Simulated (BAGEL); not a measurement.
**C3H2ClF (SMILES FC1(Cl)C=C1): HF/def2-SVP (density fitting with qzvpp-jkfit)**

What is the energy change on altering one bond length of C3H2ClF at HF/def2-SVP (density fitting with qzvpp-jkfit)? 

Program for the calculation: BAGEL 1.2.2.

5 further runs of the same task are left out: 3 that didn't finish, 2 set aside as unsound or not needed. Runs told in other sessions of the task aren't counted.

### 1 The system as given

C3H2ClF: 7 atoms, total charge 0, spin state singlet. SMILES: `FC1(Cl)C=C1`. Geometry: relaxed at GFN2-xTB.

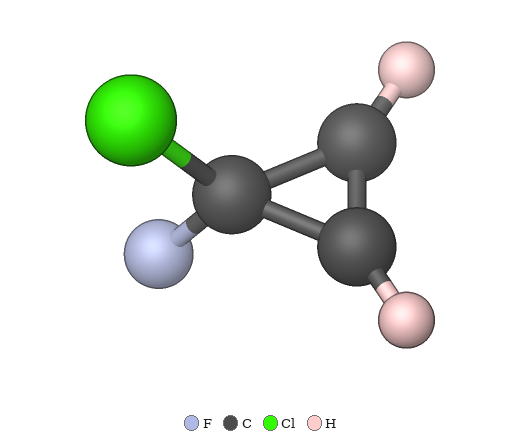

Viewed from a chosen angle; fluorine light blue, carbon dark grey, chlorine green, hydrogen pink.

### 2 A single-point energy at HF/def2-SVP (density fitting with qzvpp-jkfit)

The input, input.json:

```json
{ "bagel": [

{
  "title": "molecule",
  "basis": "svp",
  "df_basis": "qzvpp-jkfit",
  "angstrom": true,
  "geometry": [
    { "atom": "F", "xyz": [   -0.397780,   -1.782630,    0.122830 ] },
    { "atom": "C", "xyz": [    0.191400,   -0.556210,    0.254870 ] },
    { "atom": "Cl", "xyz": [    1.625950,   -0.719060,    1.274930 ] },
    { "atom": "C", "xyz": [   -0.629560,    0.664080,    0.230480 ] },
    { "atom": "C", "xyz": [    0.101430,    0.427680,   -0.835110 ] },
    { "atom": "H", "xyz": [   -1.326680,    1.267200,    0.758710 ] },
    { "atom": "H", "xyz": [    0.435240,    0.698940,   -1.806710 ] }
  ]
},
{
  "title": "hf"
},
{
  "title": "print",
  "file": "orbitals.molden",
  "orbitals": true
}

]}
```

Run with:

```sh
BAGEL_NUM_THREADS=1 BAGEL input.json > input.out
```

The program printed:

```text
* using 1 threads per process

  ===============================================================
  ===============================================================

  *** Geometry ***

  { "atom" : "F", "xyz" : [     -0.751695,     -3.368682,      0.232115 ] },
  { "atom" : "C", "xyz" : [      0.361694,     -1.051085,      0.481634 ] },
  { "atom" : "Cl", "xyz" : [      3.072600,     -1.358826,      2.409269 ] },
  { "atom" : "C", "xyz" : [     -1.189696,      1.254929,      0.435544 ] },
  { "atom" : "C", "xyz" : [      0.191675,      0.808198,     -1.578129 ] },
  { "atom" : "H", "xyz" : [     -2.507062,      2.394661,      1.433754 ] },
  { "atom" : "H", "xyz" : [      0.822484,      1.320805,     -3.414187 ] },

  Number of auxiliary basis functions:      466

  Since a DF basis is specified, we compute 2- and 3-index integrals:
    o Being stored without compression. Storage requirement is 0.026 GB

  Number of basis functions:       84
  Number of electrons      :       46

    * METHOD: MOLECULE                             0.21

  *** RHF ***

  === Nuclear Repulsion ===
   204.1053523775

      * DIIS with orbital gradients will be used.

  === RHF iteration (svp) ===
      0       -673.14911767          0.01484154           0.06
      1       -673.25445188          0.00800752           0.06
      2       -673.28508580          0.00164869           0.06
      3       -673.28692057          0.00046292           0.06
      4       -673.28705089          0.00008393           0.06
      5       -673.28706101          0.00002665           0.06
      6       -673.28706185          0.00000929           0.06
      7       -673.28706194          0.00000278           0.06
      8       -673.28706195          0.00000094           0.06
      9       -673.28706195          0.00000044           0.06
     10       -673.28706195          0.00000019           0.06
     11       -673.28706195          0.00000006           0.06
     12       -673.28706195          0.00000003           0.06
     13       -673.28706195          0.00000001           0.06
     14       -673.28706195          0.00000000           0.06
    * SCF iteration converged.

    * Permanent dipole moment:
           (    0.360144,    -1.076110,     0.485885) a.u.

    * METHOD: HF                                   0.99

    * METHOD: PRINT                                0.02

  ===============================================================
```

Run time: 1.4 s. Hardware: 1 thread of Arm Neoverse V1, shared host; peak memory 0.12 GiB.

### 3 The distorted shape at the same level

The input, input.json:

```json
{ "bagel": [

{
  "title": "molecule",
  "basis": "svp",
  "df_basis": "qzvpp-jkfit",
  "angstrom": true,
  "geometry": [
    { "atom": "F", "xyz": [   -0.798347,   -2.108138,    1.288736 ] },
    { "atom": "C", "xyz": [   -0.209167,   -0.881718,    1.420776 ] },
    { "atom": "Cl", "xyz": [    1.225383,   -1.044568,    2.440836 ] },
    { "atom": "C", "xyz": [   -1.030127,    0.338572,    1.396386 ] },
    { "atom": "C", "xyz": [   -0.299137,    0.102172,    0.330796 ] },
    { "atom": "H", "xyz": [   -1.727247,    0.941692,    1.924616 ] },
    { "atom": "H", "xyz": [    0.435240,    0.698940,   -1.806710 ] }
  ]
},
{ "title": "hf" },
{ "title": "print", "file": "orbitals.molden", "orbitals": true }

]}
```

Run with:

```sh
BAGEL_NUM_THREADS=1 BAGEL input.json > input.out
```

The program printed:

```text
* using 1 threads per process

  ===============================================================
  ===============================================================

  *** Geometry ***

  { "atom" : "F", "xyz" : [     -1.508657,     -3.983803,      2.435358 ] },
  { "atom" : "C", "xyz" : [     -0.395268,     -1.666206,      2.684878 ] },
  { "atom" : "Cl", "xyz" : [      2.315638,     -1.973947,      4.612512 ] },
  { "atom" : "C", "xyz" : [     -1.946658,      0.639808,      2.638787 ] },
  { "atom" : "C", "xyz" : [     -0.565287,      0.193077,      0.625114 ] },
  { "atom" : "H", "xyz" : [     -3.264024,      1.779540,      3.636997 ] },
  { "atom" : "H", "xyz" : [      0.822484,      1.320805,     -3.414187 ] },

  Number of auxiliary basis functions:      466

  Since a DF basis is specified, we compute 2- and 3-index integrals:
    o Being stored without compression. Storage requirement is 0.026 GB

  Number of basis functions:       84
  Number of electrons      :       46

    * METHOD: MOLECULE                             0.21

  *** RHF ***

  === Nuclear Repulsion ===
   200.5643336578

      * DIIS with orbital gradients will be used.

  === RHF iteration (svp) ===
      0       -672.89704080          0.01509390           0.06
      1       -673.01996113          0.00880388           0.06
      2       -673.06183553          0.00152597           0.06
      3       -673.06472464          0.00054816           0.06
      4       -673.06500101          0.00023303           0.06
      5       -673.06507746          0.00008812           0.06
      6       -673.06508876          0.00004590           0.06
      7       -673.06509146          0.00001498           0.06
      8       -673.06509184          0.00000675           0.06
      9       -673.06509191          0.00000327           0.06
     10       -673.06509192          0.00000152           0.06
     11       -673.06509192          0.00000062           0.06
     12       -673.06509192          0.00000031           0.06
     13       -673.06509192          0.00000014           0.06
     14       -673.06509192          0.00000006           0.06
     15       -673.06509192          0.00000003           0.06
     16       -673.06509192          0.00000002           0.06
     17       -673.06509192          0.00000001           0.06
    * SCF iteration converged.

    * Permanent dipole moment:
           (    0.351713,    -0.968985,     0.252665) a.u.

    * METHOD: HF                                   1.18

    * METHOD: PRINT                                0.02

  ===============================================================
```

Wall time 1.6 s (1 thread of Arm Neoverse V1, shared host); peak memory 0.12 GiB.

### 4 What came out

At HF/def2-SVP (density fitting with qzvpp-jkfit):

```
                                                         quantity          value
                                        first shape: total energy  -673.28706 Eh
                                       first shape: dipole moment         3.14 D
                                         first shape: HOMO energy      -11.34 eV
                                         first shape: LUMO energy        3.42 eV
                                       first shape: HOMO–LUMO gap       14.76 eV
                                    distorted shape: total energy  -673.06509 Eh
                                   distorted shape: dipole moment         2.70 D
                                     distorted shape: HOMO energy      -10.11 eV
                                     distorted shape: LUMO energy       -1.37 eV
                                   distorted shape: HOMO–LUMO gap        8.75 eV
energy change with the C5–H7 bond stretched from 1.063 to 2.338 Å       6.040 eV
```

In words: One bond (distorted shape) is far stretched, which a spin-restricted single reference describes badly; a broken-symmetry solution may lie lower. With the C5–H7 bond stretched from 1.063 to 2.338 Å the energy rises by 6.04 eV (583 kJ/mol). The first shape isn't relaxed at this level, so the change isn't measured from a minimum. A restricted reference can't describe the breaking bond well at this length.
